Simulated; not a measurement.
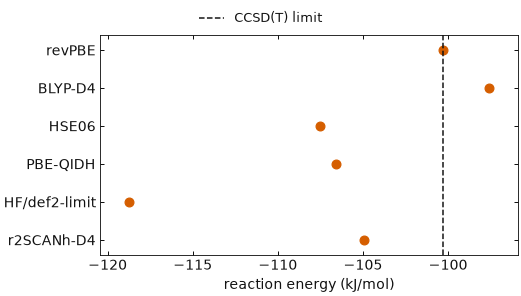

Electronic reaction energy of InBrF₂ ([F][In]([F])[Br]) + TiBrF₃ ([F][Ti]([F])([F])[Br]) → InBr₂F ([F][In]([Br])[Br]) + TiF₄ ([F][Ti]([F])([F])[F]) (SMILES in brackets) at several levels (functionals in def2-TZVPP unless a basis is named), isolated molecules at PBE0-D4 triple-zeta geometries, minima by their frequencies, no zero-point or thermal terms. The line is frozen-core CCSD(T) at the basis limit (MP2 extrapolated from triple and quadruple zeta, plus CCSD(T) less MP2 in a smaller set). PBE-QIDH holds a correlation term that converges slowly with the basis, so part of the distance to the limit is basis error. No dispersion term is added to revPBE, HSE06 and PBE-QIDH. Core potentials past Kr. The limit lies 4.5 kJ/mol from CCSD(T)/def2-TZVPP, so the line itself is uncertain by a part of that.

What do zero-point energy and temperature add?

Answer. Zero-point change 0.9 kJ/mol; at 298.15 K and 1 bar the CCSD(T) limit plus thermal terms gives an enthalpy of reaction of −99.6 and a free energy of −95.7 kJ/mol (harmonic PBE0-D4 modes, ideal gas).

What range do the values span, the line included?

Answer. From −118.7 kJ/mol (HF/def2-limit) to −97.6 kJ/mol (BLYP-D4).

Caveats: no scalar relativity up to krypton; outer-core shells are correlated without core-valence functions, which makes the correlated values less sure; spin-orbit coupling is left out, and with In it can shift these values.
